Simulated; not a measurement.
## Geometry relaxation, with input and output: C2H5Al (part 1 of 2)

C2H5Al, computed with PBE0/def2-SVP, RKS.

Figures and captions count atoms from 1; the log counts them from 0 in places.

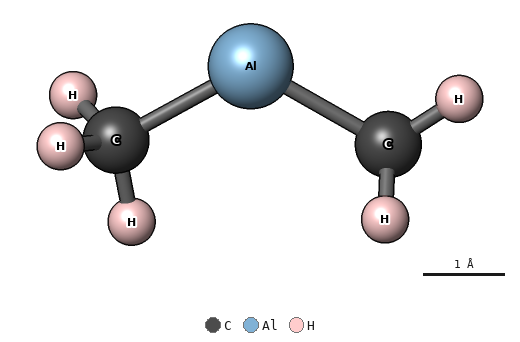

Figure 1. The structure as given in the input (ball-and-stick view, seen at a tilt). Sticks mark near contacts. Bond lengths as drawn: Al–C 1.97 Å and C–H 1.09 to 1.10 Å.

**Input file**
```yaml
crystal:
  periodic: [false, false, false]
  atoms:
    - symbol: C
      position_ang: [-0.810700, 1.130600, -0.941500]
    - symbol: Al
      position_ang: [0.731000, 0.705500, 0.211900]
    - symbol: C
      position_ang: [0.877300, -1.111400, 0.957800]
    - symbol: H
      position_ang: [-1.467800, 0.264500, -1.069000]
    - symbol: H
      position_ang: [-0.481900, 1.460900, -1.931900]
    - symbol: H
      position_ang: [-1.401500, 1.950000, -0.519700]
    - symbol: H
      position_ang: [-0.021800, -1.337900, 1.543500]
    - symbol: H
      position_ang: [1.748700, -1.270300, 1.594400]
basis:
  gaussian: {orbitals: def2-SVP}
hamiltonian: {xc: {name: PBE0}}
relax: {}
```

Command:
```bash
dft run in.yaml --threads 1 --pin off --max-ram 3480MiB --events-out events.jsonl --progress --plain --runs-dir runs
```

**What the program printed**
```
The last accepted step is kept in runs//last_step.txt (removed where the run ends without a failure and the disk answers)
Functional definition: PBE0
  name "PBE0"
  parameter a = 0.25
  parameter kappa = 0.804
  parameter beta = 0.06672455060314922
  exchange = (1 - a)*pbe_x(kappa = kappa, mu = beta*pi^2/3) + a*exact_x
  correlation = pbe_c(beta = beta)
772 factors; integrals over basis functions are off by at most 3.1e-4 eV
mean field evaluation 1: about -8725.3997 eV, gradient 6.9e1 eV
mean field evaluation 2: about -8682.7219 eV, gradient 1.1e2 eV
mean field evaluation 4: about -8738.1161 eV, gradient 2.4e1 eV
mean field evaluation 8: about -8739.9804 eV, gradient 1.8e-1 eV
mean field evaluation 16: about -8739.9803 eV, gradient 7.1e-5 eV
mean field -8739.98029986 eV, -321.1883518483 hartree, gradient 5.0e-6 eV, S^2 0.000000; 0 other end points of the search recorded, 0 dependent functions left out
the calculation of the forces begins
reference -8739.98032634 eV, -321.1883528215 hartree; 15, 15 occupied and 56, 56 virtual orbitals, 772 factors
relax step   1: F+E_penalty+E_count = -8739.98029986 eV  Δ(F+E_penalty+E_count) = +0.000e0 eV  max|allowed force component| = 2.186e0 eV/Å  Δτ_max = 0.0000 Å  (27 SCF iters, accepted)
these checks for a lower state are left out or cut short: starts, cluster_reference, orbital_swaps, neighbouring_geometries, increment
772 factors; integrals over basis functions are off by at most 3.2e-4 eV
mean field -8740.41162863 eV, -321.2042028885 hartree, gradient 8.0e-6 eV, S^2 0.000000; 0 other end points of the search recorded, 0 dependent functions left out
[... from here on the field's lines of each further geometry are left out, up to the last ...]
relax step   2: F+E_penalty+E_count = -8740.41162863 eV  Δ(F+E_penalty+E_count) = -4.313e-1 eV  max|allowed force component| = 1.497e0 eV/Å  Δτ_max = 0.1932 Å  (31 SCF iters, accepted)
relax step   3: F+E_penalty+E_count = -8740.55749195 eV  Δ(F+E_penalty+E_count) = -1.459e-1 eV  max|allowed force component| = 1.178e0 eV/Å  Δτ_max = 0.1927 Å  (29 SCF iters, accepted)
relax step   4: F+E_penalty+E_count = -8740.66951659 eV  Δ(F+E_penalty+E_count) = -1.120e-1 eV  max|allowed force component| = 4.059e-1 eV/Å  Δτ_max = 0.1695 Å  (29 SCF iters, accepted)
relax step   5: F+E_penalty+E_count = -8740.71646894 eV  Δ(F+E_penalty+E_count) = -4.695e-2 eV  max|allowed force component| = 4.056e-1 eV/Å  Δτ_max = 0.1964 Å  (30 SCF iters, accepted)
relax step   6: F+E_penalty+E_count = -8740.76139980 eV  Δ(F+E_penalty+E_count) = -4.493e-2 eV  max|allowed force component| = 2.039e-1 eV/Å  Δτ_max = 0.1800 Å  (29 SCF iters, accepted)
relax step   7: F+E_penalty+E_count = -8740.75526646 eV  Δ(F+E_penalty+E_count) = +6.133e-3 eV  max|allowed force component| = 2.533e-1 eV/Å  Δτ_max = 0.0570 Å  (26 SCF iters, rejected (line search))
relax step   8: F+E_penalty+E_count = -8740.76742218 eV  Δ(F+E_penalty+E_count) = -6.022e-3 eV  max|allowed force component| = 5.455e-2 eV/Å  Δτ_max = 0.0272 Å  (25 SCF iters, accepted)
relax step   9: F+E_penalty+E_count = -8740.76909987 eV  Δ(F+E_penalty+E_count) = -1.678e-3 eV  max|allowed force component| = 2.036e-2 eV/Å  Δτ_max = 0.0392 Å  (26 SCF iters, accepted)
relax step  10: F+E_penalty+E_count = -8740.76385611 eV  Δ(F+E_penalty+E_count) = +5.244e-3 eV  max|allowed force component| = 3.091e-1 eV/Å  Δτ_max = 0.0573 Å  (26 SCF iters, rejected (line search))
relax step  11: F+E_penalty+E_count = -8740.76945141 eV  Δ(F+E_penalty+E_count) = -3.515e-4 eV  max|allowed force component| = 3.307e-2 eV/Å  Δτ_max = 0.0285 Å  (25 SCF iters, accepted)
relax step  12: F+E_penalty+E_count = -8740.76457110 eV  Δ(F+E_penalty+E_count) = +4.880e-3 eV  max|allowed force component| = 3.151e-1 eV/Å  Δτ_max = 0.0219 Å  (25 SCF iters, rejected (line search))
relax step  13: F+E_penalty+E_count = -8740.76957633 eV  Δ(F+E_penalty+E_count) = -1.249e-4 eV  max|allowed force component| = 1.526e-2 eV/Å  Δτ_max = 0.0109 Å  (26 SCF iters, accepted)
relax step  14: F+E_penalty+E_count = -8740.76972546 eV  Δ(F+E_penalty+E_count) = -1.491e-4 eV  max|allowed force component| = 1.928e-2 eV/Å  Δτ_max = 0.0366 Å  (24 SCF iters, accepted)
relax step  15: F+E_penalty+E_count = -8740.76980825 eV  Δ(F+E_penalty+E_count) = -8.279e-5 eV  max|allowed force component| = 2.119e-2 eV/Å  Δτ_max = 0.0207 Å  (25 SCF iters, accepted)
relax step  16: F+E_penalty+E_count = -8740.76991980 eV  Δ(F+E_penalty+E_count) = -1.116e-4 eV  max|allowed force component| = 4.863e-2 eV/Å  Δτ_max = 0.0540 Å  (24 SCF iters, accepted)
relax step  17: F+E_penalty+E_count = -8740.76986876 eV  Δ(F+E_penalty+E_count) = +5.105e-5 eV  max|allowed force component| = 3.765e-2 eV/Å  Δτ_max = 0.0191 Å  (25 SCF iters, rejected (line search))
relax step  18: F+E_penalty+E_count = -8740.77002994 eV  Δ(F+E_penalty+E_count) = -1.101e-4 eV  max|allowed force component| = 8.119e-3 eV/Å  Δτ_max = 0.0080 Å  (23 SCF iters, accepted)
relax step  19: F+E_penalty+E_count = -8740.77006351 eV  Δ(F+E_penalty+E_count) = -3.358e-5 eV  max|allowed force component| = 1.146e-2 eV/Å  Δτ_max = 0.0141 Å  (25 SCF iters, accepted)
relax step  20: F+E_penalty+E_count = -8740.77009431 eV  Δ(F+E_penalty+E_count) = -3.079e-5 eV  max|allowed force component| = 2.259e-2 eV/Å  Δτ_max = 0.0255 Å  (25 SCF iters, accepted)
relax step  21: F+E_penalty+E_count = -8740.77010828 eV  Δ(F+E_penalty+E_count) = -1.397e-5 eV  max|allowed force component| = 1.389e-2 eV/Å  Δτ_max = 0.0046 Å  (22 SCF iters, accepted)
the calculation of the forces begins
reference -8740.77014668 eV, -321.2173781838 hartree; 15, 15 occupied and 56, 56 virtual orbitals, 772 factors
relax step  22: F+E_penalty+E_count = -8740.77011962 eV  Δ(F+E_penalty+E_count) = -1.134e-5 eV  max|allowed force component| = 9.005e-4 eV/Å  Δτ_max = 0.0089 Å  (23 SCF iters, accepted)
```

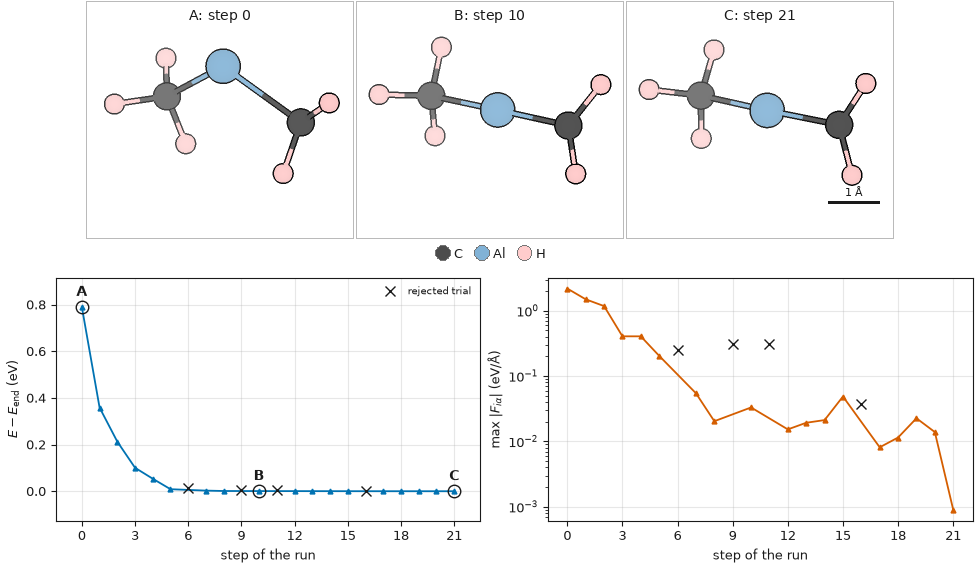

Figure 2. Frames of the relaxation (ball-and-stick view, seen at a tilt) above the curves, on which the letters mark them (the first geometry is step 0 here and step 1 in the log).

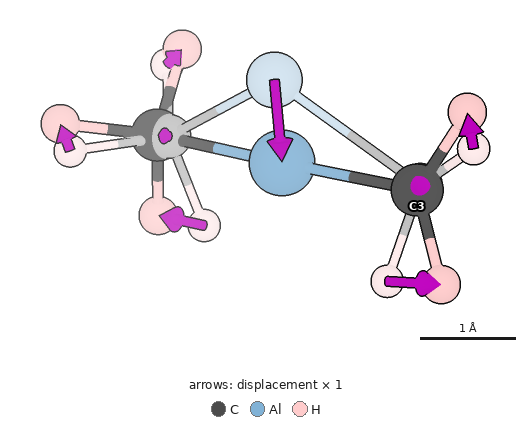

Figure 3. Start (faint) and end (solid) with the displacements as pink arrows, at true length (ball-and-stick view, seen at a tilt). The two geometries are laid on each other by the best rigid fit. The atom that moves furthest after the best rigid fit is Al2 (0.90 Å). Largest moves by element: Al 0.90 Å, H 0.71 Å, C 0.30 Å. Among the contacts that change: Al2–C3 1.969 → 1.789 Å, C1–Al2 1.972 → 1.947 Å, C1–H4 1.095 → 1.102 Å. Among the angles that change: C1–Al2–C3 118.6° → 169.4°, Al2–C3–H7 109.4° → 122.2°, Al2–C3–H8 114.5° → 122.2°. After 21 geometry steps the energy has fallen by 0.790 eV. The largest force component goes from 2.2 to 0.0009 eV/Å. The line search rejected the trial steps at points 6, 9, 11, 16 (counted from 0) and went back. (Atoms are counted from 1 in the order of the input.)

```
772 factors; integrals over basis functions are off by at most 4.2e-4 eV
mean field -8740.77011962 eV, -321.2173771891 hartree, gradient 1.4e-5 eV, S^2 0.000000; 1 other end points of the search recorded, 0 dependent functions left out
the calculation of the forces begins
reference -8740.77014668 eV, -321.2173781838 hartree; 15, 15 occupied and 56, 56 virtual orbitals, 772 factors
Total energy: -8740.77014668 eV, -321.2173781838 hartree
Atom 0 at    -0.899708     1.206691    -1.062593 Å, force     0.000545    -0.000895     0.000451 eV/Å
Atom 1 at     0.032990     0.147859     0.278898 Å, force     0.000059     0.000414    -0.000029 eV/Å
Atom 2 at     0.909708    -1.053363     1.273959 Å, force    -0.000120    -0.000781     0.000513 eV/Å
Atom 3 at    -1.793549     0.666916    -1.415923 Å, force    -0.000029     0.000529    -0.000055 eV/Å
Atom 4 at    -0.248823     1.364700    -1.938165 Å, force    -0.000218     0.000038     0.000107 eV/Å
Atom 5 at    -1.216181     2.190352    -0.685434 Å, force    -0.000240     0.000091    -0.000377 eV/Å
Atom 6 at     0.393098    -1.720928     1.974220 Å, force     0.000901     0.000586    -0.000655 eV/Å
Atom 7 at     1.995765    -1.010327     1.420538 Å, force    -0.000895     0.000017     0.000044 eV/Å
Dipole moment:    -0.305937     0.412464    -0.355829 e Å
```

**Trajectory as extended XYZ (Å, eV, eV/Å), 22 frames, from step=1 to step=22**
```
8
Properties=species:S:1:pos:R:3:forces:R:3 step=1 energy=-8739.98030
C    -0.8107    1.1306   -0.9415    0.5174   0.6265  -0.2463
Al    0.7310    0.7055    0.2119   -1.1293  -2.1858   0.7376
C     0.8773   -1.1114    0.9578    0.6595   2.0364  -0.6624
H    -1.4678    0.2645   -1.0690    0.0809  -0.3212   0.0921
H    -0.4819    1.4609   -1.9319   -0.0834   0.0790  -0.3665
H    -1.4015    1.9500   -0.5197   -0.1000   0.2231   0.1092
H    -0.0218   -1.3379    1.5435   -0.4026   0.1600   0.2793
H     1.7487   -1.2703    1.5944    0.4575  -0.6180   0.0571
8
Properties=species:S:1:pos:R:3:forces:R:3 step=2 energy=-8740.41163
C    -0.8246    1.1854   -0.9978    0.3295   0.2358   0.1129
Al    0.5704    0.6293    0.2877   -0.3737  -1.4966   0.3243
C     0.9060   -1.0930    1.0285    0.6602   1.1860  -0.1038
H    -1.4413    0.2829   -1.1294   -0.0341  -0.0177  -0.0280
H    -0.4786    1.5198   -1.9868    0.0425  -0.0281  -0.0180
H    -1.4441    1.9861   -0.5678   -0.0465   0.0332  -0.0280
H     0.0321   -1.3066    1.6751    0.0171  -0.0192   0.1474
H     1.8533   -1.4120    1.5359   -0.5950   0.1066  -0.4069
8
Properties=species:S:1:pos:R:3:forces:R:3 step=3 energy=-8740.55749
C    -0.8219    1.1893   -1.0004    0.0046   0.1427   0.0989
Al    0.4341    0.5004    0.3318   -0.5113   0.8246  -0.8121
C     0.8921   -1.0494    1.0470    0.9363  -1.1078   1.1783
H    -1.4631    0.3090   -1.1920   -0.0184   0.1467  -0.0787
H    -0.3990    1.5279   -1.9617    0.0292  -0.0720   0.1327
H    -1.4422    2.0009   -0.5874   -0.0141  -0.0108  -0.1019
H     0.0859   -1.2911    1.7829    0.2735  -0.0969  -0.1278
H     1.8874   -1.3952    1.4254   -0.6998   0.1733  -0.2894
8
Properties=species:S:1:pos:R:3:forces:R:3 step=4 energy=-8740.66952
C    -0.8548    1.2102   -1.0263   -0.0610  -0.0355   0.0312
Al    0.3352    0.4351    0.3212   -0.0386  -0.1088  -0.1908
C     0.9179   -1.0801    1.1206   -0.0408  -0.0392   0.4059
H    -1.5416    0.3818   -1.2921    0.0685   0.2037  -0.0591
H    -0.3465    1.5479   -1.9475   -0.0130  -0.0949   0.1323
H    -1.4525    2.0509   -0.6388    0.0378  -0.0279  -0.0338
H     0.1778   -1.3571    1.9090    0.2778  -0.0374  -0.1716
H     1.9379   -1.3968    1.3993   -0.2306   0.1401  -0.1141
8
Properties=species:S:1:pos:R:3:forces:R:3 step=5 energy=-8740.71647
C    -0.8910    1.2181   -1.0473   -0.2352  -0.1581  -0.2040
Al    0.2096    0.3127    0.2971    0.2072  -0.3258   0.1224
C     0.9433   -1.0920    1.1933   -0.4056   0.1896   0.1636
H    -1.6606    0.4899   -1.4049    0.3624   0.3575   0.0786
H    -0.2819    1.5341   -1.9211   -0.1489  -0.1532   0.2062
H    -1.4170    2.1144   -0.6719    0.1101  -0.1315   0.0105
H     0.2715   -1.4523    2.0074    0.2836   0.0620  -0.2605
H     1.9993   -1.3330    1.3927   -0.1736   0.1594  -0.1167
```

Timing: the run behind this (8 atoms in its input) took 44 s of wall time on one thread of Arm Neoverse V1. The host was shared, and the program was a development build.
